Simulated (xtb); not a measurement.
# CH4F2OSeSi (SMILES OC[Si](F)(F)[SeH]): levels of theory compared

Aim: a comparison of 3 runs (GFN-FF, GFN2-xTB, GFN0-xTB) of CH4F2OSeSi. 

Program for the calculation: xtb 6.7.1 later snapshot.

2 further runs of the same task are left out: 2 set aside as unsound or not needed.

**1. The molecule**

CH4F2OSeSi has 10 atoms, charge 0, and is taken as a singlet. As SMILES, `OC[Si](F)(F)[SeH]`. The shape was relaxed beforehand at GFN2-xTB. This is one conformer, not always the lowest.

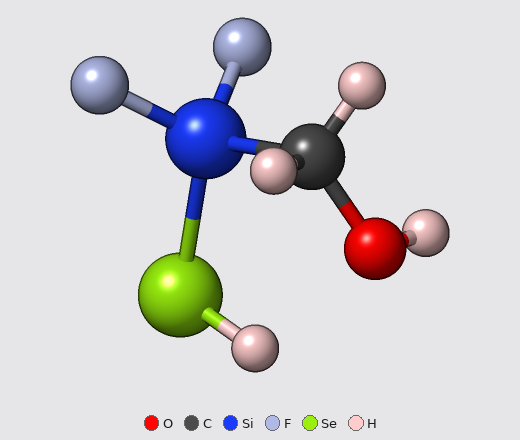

Viewed from a chosen angle; oxygen red, carbon dark grey, silicon blue, fluorine light blue, selenium green, hydrogen pink.

**2. Energy and gradient at GFN-FF (run 1)**

Input file start.xyz:

```xyz
10

O     -0.11537000     0.08617000     1.64011000
C     -0.87953000    -0.19146000     0.47664000
Si     0.17763000    -0.00442000    -1.10082000
F     -0.28825000    -1.01963000    -2.24405000
F     -0.15867000     1.38905000    -1.81831000
Se     2.33154000    -0.15853000    -0.54147000
H     -0.00945000     1.03986000     1.72785000
H     -1.21133000    -1.22487000     0.58291000
H     -1.77234000     0.43759000     0.43792000
H      2.00879000    -0.40497000     0.84212000
```

On the command line:

```
xtb start.xyz --grad -c 0 --gfnff -P 1 > run.log 2> xtb.err
```

What it wrote:

```text
* xtb version 6.7.1
[...]
         ::                     SUMMARY                     ::
         :::::::::::::::::::::::::::::::::::::::::::::::::::::
         :: total energy              -1.063079181402 Eh    ::
         :: gradient norm              0.036380775080 Eh/a0 ::
         ::.................................................::
         :: bond energy               -1.020164713020 Eh    ::
         :: angle energy               0.009877498931 Eh    ::
         :: torsion energy             0.000600571222 Eh    ::
         :: repulsion energy           0.073862240842 Eh    ::
         :: electrostat energy        -0.121563433141 Eh    ::
         :: dispersion energy         -0.005112966428 Eh    ::
         :: HB energy                 -0.000000413666 Eh    ::
         :: XB energy                  0.000000000000 Eh    ::
         :: bonded atm energy         -0.000577966141 Eh    ::
         :: external energy            0.000000000000 Eh    ::
         :: add. restraining           0.000000000000 Eh    ::
         :: total charge               0.000000000000 e     ::
[...]
molecular dipole:
                 x           y           z       tot (Debye)
 q only:        0.096       0.043       1.290       3.290
           -------------------------------------------------
          | TOTAL ENERGY               -1.063079181402 Eh   |
          | GRADIENT NORM               0.036380775080 Eh/α |
           -------------------------------------------------
########################################################################
[WARNING] Runtime exception occurred
-1- gfnff_setup: Could not read topology file.
########################################################################
[...]
```

Standard error:

```text
normal termination of xtb
```

Wall time 0.018 s (1 thread of Arm Neoverse N1, shared host).

**3. The energy at GFN2-xTB (run 2)**

Input file mol.xyz:

```xyz
10

O     -0.115370     0.086170     1.640110
C     -0.879530    -0.191460     0.476640
Si     0.177630    -0.004420    -1.100820
F     -0.288250    -1.019630    -2.244050
F     -0.158670     1.389050    -1.818310
Se     2.331540    -0.158530    -0.541470
H     -0.009450     1.039860     1.727850
H     -1.211330    -1.224870     0.582910
H     -1.772340     0.437590     0.437920
H      2.008790    -0.404970     0.842120
```

On the command line:

```
xtb mol.xyz --norestart --wbo --scc --chrg 0 --gfn 2 > run.log
```

What it wrote (excerpt; [...] marks lines left out):

```text
* xtb version 6.7.1
[...]
          :  # basis functions                  40          :
[...]
          :  # electrons                        38          :
[...]
          :  Hamiltonian                  GFN2-xTB          :
[...]
          :  net charge                          0          :
          :  unpaired electrons                  0          :
[...]
   *** convergence criteria satisfied after 13 iterations ***
[...]
         ::                     SUMMARY                     ::
         :::::::::::::::::::::::::::::::::::::::::::::::::::::
         :: total energy             -22.738165873936 Eh    ::
         :: gradient norm              0.000527907675 Eh/a0 ::
         :: HOMO-LUMO gap              4.725118284529 eV    ::
         ::.................................................::
         :: SCC energy               -22.844446086978 Eh    ::
         :: -> isotropic ES            0.064492291248 Eh    ::
         :: -> anisotropic ES         -0.000826453457 Eh    ::
         :: -> anisotropic XC         -0.002373781616 Eh    ::
         :: -> dispersion             -0.007091279100 Eh    ::
         :: repulsion energy           0.106280213042 Eh    ::
         :: add. restraining           0.000000000000 Eh    ::
         :: total charge               0.000000000000 e     ::
         :::::::::::::::::::::::::::::::::::::::::::::::::::::
[...]
        19        2.0000           -0.3993050             -10.8656 (HOMO)
        20                         -0.2256601              -6.1405 (LUMO)
[...]
molecular dipole:
                 x           y           z       tot (Debye)
 q only:       -0.140       0.175       0.761
   full:       -0.755       0.320       0.757       2.836
molecular quadrupole (traceless):
[...]
          | TOTAL ENERGY              -22.738165873936 Eh   |
          | GRADIENT NORM               0.000527907675 Eh/α |
          | HOMO-LUMO GAP               4.725118284529 eV   |
           -------------------------------------------------
[...]
```

Standard error:

```text
normal termination of xtb
```

It took 0.034 s on 1 thread of Arm Neoverse N1, shared host.

**4. Energy and forces at GFN0-xTB (run 3)**

Input file struc.tmol:

```
$coord
     -0.218017702998      0.162837700159      3.099358714260  o
     -1.662070818392     -0.361806963821      0.900719060042  c
      0.335672051517     -0.008352589471     -2.080248312511  si
     -0.544713555423     -1.926821448452     -4.240639909966  f
     -0.299842844194      2.624924073411     -3.436107909668  f
      4.405972048610     -0.299578282537     -1.023230004701  se
     -0.017857911878      1.965050607953      3.265163284435  h
     -2.289081946543     -2.314668838270      1.101540255306  h
     -3.349237199719      0.826925254875      0.827548864496  h
      3.796062941887     -0.765282388690      1.591376164070  h
$end
```

On the command line:

```
xtb struc.tmol --chrg 0 -u 0 --gfn 0 --grad | tee run.log
```

What it wrote (excerpt; [...] marks lines left out):

```text
* xtb version 6.7.1
[...]
          :  # basis functions                  44          :
[...]
          :  # electrons                        38          :
[...]
 Zeroth order Hamiltonian       ...        0 min,  0.001 sec ( 14.883%)
[...]
         ::                     SUMMARY                     ::
         :::::::::::::::::::::::::::::::::::::::::::::::::::::
         :: total energy             -20.412906210168 Eh    ::
         :: gradient norm              0.037903974985 Eh/a0 ::
         :: HOMO-LUMO gap              4.432017306822 eV    ::
         ::.................................................::
         :: H0 energy                -20.386789956875 Eh    ::
         :: repulsion energy           0.141791368578 Eh    ::
         :: electrostat energy        -0.152147337826 Eh    ::
         :: -> Gsolv                   0.000000000000 Eh    ::
         ::    -> Gsasa                0.000000000000 Eh    ::
         ::    -> Gshift               0.000000000000 Eh    ::
         :: dispersion energy         -0.003012656795 Eh    ::
         :: short-range corr.         -0.012747627250 Eh    ::
         :: add. restraining           0.000000000000 Eh    ::
         :: total charge               0.000000000000 e     ::
         :::::::::::::::::::::::::::::::::::::::::::::::::::::
[...]
        19        2.0000           -0.3970146             -10.8033 (HOMO)
        20                         -0.2341409              -6.3713 (LUMO)
[...]
          | TOTAL ENERGY              -20.412906210168 Eh   |
          | GRADIENT NORM               0.037903974985 Eh/α |
          | HOMO-LUMO GAP               4.432017306822 eV   |
           -------------------------------------------------
[...]
```

Standard error:

```text
normal termination of xtb
```

Run time: 0.03 s. Hardware: 1 thread of Arm Neoverse N1, shared host.

**5. Overview of the runs**

| run | level | task | energy (Eh) | dipole moment (D) | dispersion energy (kJ/mol) | largest force (eV/Å) | wall time |
| --- | --- | --- | --- | --- | --- | --- | --- |
| 1 | GFN-FF | gradient | -1.063079 | 3.29 | -13.42 | 1.028 | 0.018 s |
| 2 | GFN2-xTB | energy | -22.738166 | 2.84 | -18.62 | – | 0.034 s |
| 3 | GFN0-xTB | gradient | -20.412906 | 2.86 | -7.91 | 1.238 | 0.03 s |

**6. Summary of results**

| quantity | value |
| --- | --- |
| run 3: total energy | -20.41291 Eh |
| run 3: dipole moment | 2.86 D |
| run 3: HOMO energy | -10.80 eV |
| run 3: LUMO energy | -6.37 eV |
| run 3: HOMO–LUMO gap | 4.43 eV |
| run 3: dispersion energy | -7.91 kJ/mol |
| run 3: largest force on an atom | 1.238 eV/Å |
| run 3: mean polarisability (D4 model) | 82.5 bohr³ |

In words: The dipole moment (its size) runs from 2.84 D (GFN2-xTB) to 3.29 D (GFN-FF). Force-field and semi-empirical energies have zeros of their own, so their totals don't compare. All runs together took 0.082 s, the longest 0.034 s.
